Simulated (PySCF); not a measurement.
## NMR shielding calculation, with input and output: C₄H₇NO

The run: NMR shielding calculation of C₄H₇NO. Method and program: GIAO PBE0/pcSseg-1 NMR shielding, non-relativistic, gas phase (PySCF 2.14.0).

The geometry comes from this level: GFN2-xTB, normal-mode sample at 600 K. It belongs to a series of runs on one base structure; here: normal-mode sample 4 at 600 K. Figures and captions count atoms from 1; the log counts them from 0 in places.

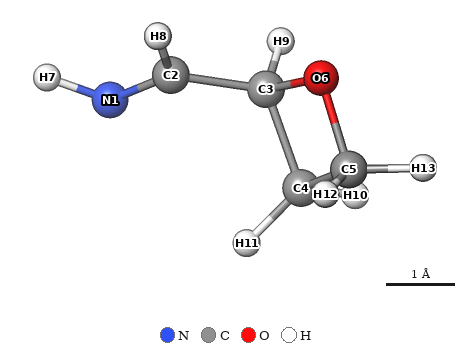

*The input geometry (ball-and-stick view, seen at a tilt; atoms are numbered from 1 in the order of the input).*

Bond lengths as drawn: C–C 1.46 to 1.56 Å, C–H 1.03 to 1.18 Å, C–N 1.29 Å, C–O 1.42 to 1.45 Å and H–N 1.01 Å.

### Results in brief

| quantity | value |
| --- | --- |
| outcome | converged |
| total energy | −286.156505 hartree |
| HOMO | −7.15 eV |
| LUMO | −0.50 eV |
| dipole moment | 0.64 D |
| isotropic shielding, N | −108.8 ppm |
| isotropic shielding, C | −9.0 to 151.6 ppm |
| isotropic shielding, O | 283.9 ppm |
| isotropic shielding, H | 19.5 to 28.0 ppm |
| hardware | 1 CPU thread, shared host |
| wall time | 12 s |
| peak memory | 0.65 GiB |

### Input file
```
{"job": {"kind": "nmr", "xc": "PBE0", "basis": "pcSseg-1"}, "charge": 0, "multiplicity": 1}
N      2.391739     0.282997     0.413418
C      1.440671    -0.367195    -0.163327
C      0.155070     0.257928    -0.451259
C     -0.744130     0.667251     0.759062
C     -1.670377    -0.444663     0.371714
O     -0.874309    -0.714083    -0.778962
H      3.307472    -0.142108     0.419053
H      1.534767    -1.388940    -0.569826
H      0.376328     0.920995    -1.258906
H     -1.319693     1.541496     0.538599
H     -0.176554     0.839842     1.777495
H     -1.702281    -1.322790     0.901972
H     -2.693656    -0.258845    -0.007382
```

The first line tells a small driver script what to run in PySCF; the rest is the geometry in Å.

Run as:
```bash
OMP_NUM_THREADS=1 python <driver script> task.json out
```

### The program's output
```
coarse grid: 10832 points
cycle   1  E = -286.0302145355  dE =  9.004e-01  |g| = 6.375e-01  |ddm| = 3.194e+00
cycle   2  E = -285.9009607941  dE =  1.293e-01  |g| = 1.044e+00  |ddm| = 1.412e+00
cycle   3  E = -286.1088204060  dE = -2.079e-01  |g| = 1.009e-01  |ddm| = 9.104e-01
cycle   4  E = -286.1105368597  dE = -1.716e-03  |g| = 5.974e-02  |ddm| = 1.161e-01
cycle   5  E = -286.1112754408  dE = -7.386e-04  |g| = 1.663e-02  |ddm| = 5.452e-02
cycle   6  E = -286.1113280281  dE = -5.259e-05  |g| = 4.553e-03  |ddm| = 1.698e-02
cycle   7  E = -286.1113322671  dE = -4.239e-06  |g| = 5.869e-04  |ddm| = 3.953e-03
final grid: 104640 points
cycle   8  E = -286.1564764578  dE = -2.112e-05  |g| = 1.228e-02  |ddm| = 2.413e-02
cycle   9  E = -286.1564403168  dE =  3.614e-05  |g| = 1.883e-02  |ddm| = 2.089e-02
cycle  10  E = -286.1565048724  dE = -6.456e-05  |g| = 1.499e-03  |ddm| = 1.334e-02
cycle  11  E = -286.1565053625  dE = -4.901e-07  |g| = 2.472e-04  |ddm| = 1.471e-03
cycle  12  E = -286.1565053690  dE = -6.545e-09  |g| = 1.752e-04  |ddm| = 2.909e-04
cycle  13  E = -286.1565053755  dE = -6.427e-09  |g| = 3.765e-05  |ddm| = 1.477e-04
cycle  14  E = -286.1565053758  dE = -2.823e-10  |g| = 9.860e-06  |ddm| = 3.355e-05
```

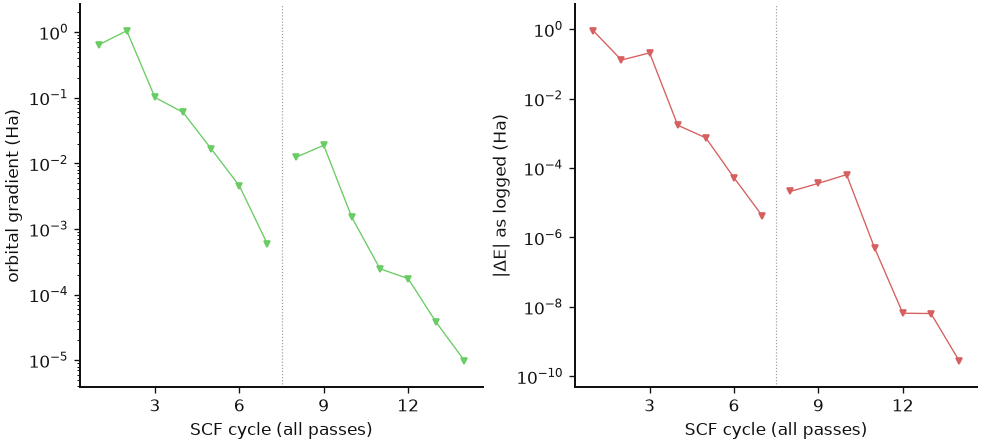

*Convergence of the self-consistent field: orbital gradient and size of the energy change against the SCF cycle. The dotted line marks the change from a coarse to the final integration grid.*

The first 7 cycles use a coarse grid, the final grid takes over at cycle 8, and the field converges after 14 cycles in all.

```
converged SCF energy = -286.1565053758

GIAO shielding tensors (ppm)
atom      isotropic    diamagn.    paramagn.     s11        s22        s33       span
  0 N     -108.821     318.554    -427.376   -498.995    -81.628    254.159    753.154
  1 C       -8.979     251.627    -260.606   -114.993    -19.204    107.259    222.251
  2 C      103.359     246.934    -143.575     80.415     93.954    135.709     55.293
  3 C      151.574     246.324     -94.750    114.751    154.674    185.297     70.546
  4 C      118.129     247.574    -129.445     90.251     96.336    167.800     77.549
  5 O      283.941     398.100    -114.159    190.726    290.312    370.785    180.059
  6 H       19.530      29.583     -10.053      8.860     24.125     25.606     16.746
  7 H       22.493      29.791      -7.298     20.658     22.840     23.981      3.323
  8 H       27.346      30.657      -3.311     23.808     27.679     30.551      6.743
  9 H       27.820      29.842      -2.022     24.910     27.645     30.905      5.996
 10 H       26.926      26.611       0.316     23.754     25.022     32.003      8.249
 11 H       27.989      31.629      -3.640     25.208     26.761     31.998      6.789
 12 H       26.658      28.652      -1.993     23.853     24.858     31.264      7.411
```

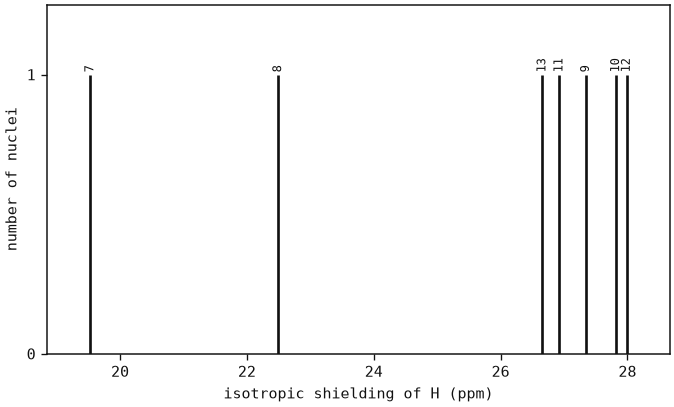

*Isotropic shieldings of the hydrogen nuclei in this fixed geometry, labelled by atom number; shielding grows to the right, so chemical shift grows to the left.*

The least shielded is H7 (19.5 ppm), the most shielded H12 (28.0 ppm).

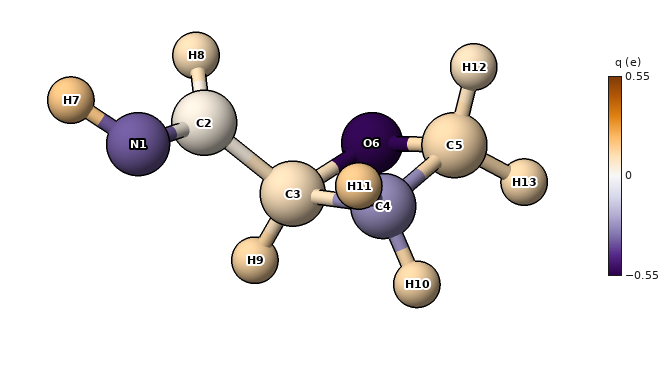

*Mulliken charges, as the colour of each atom (ball-and-stick view, seen at a tilt; atoms are numbered from 1 in the order of the input).*

By element: N −0.36, C −0.27 to +0.12, O −0.53 and H +0.09 to +0.17 e.

Hardware used: one thread of Arm Neoverse V1. The machine was shared with other jobs.
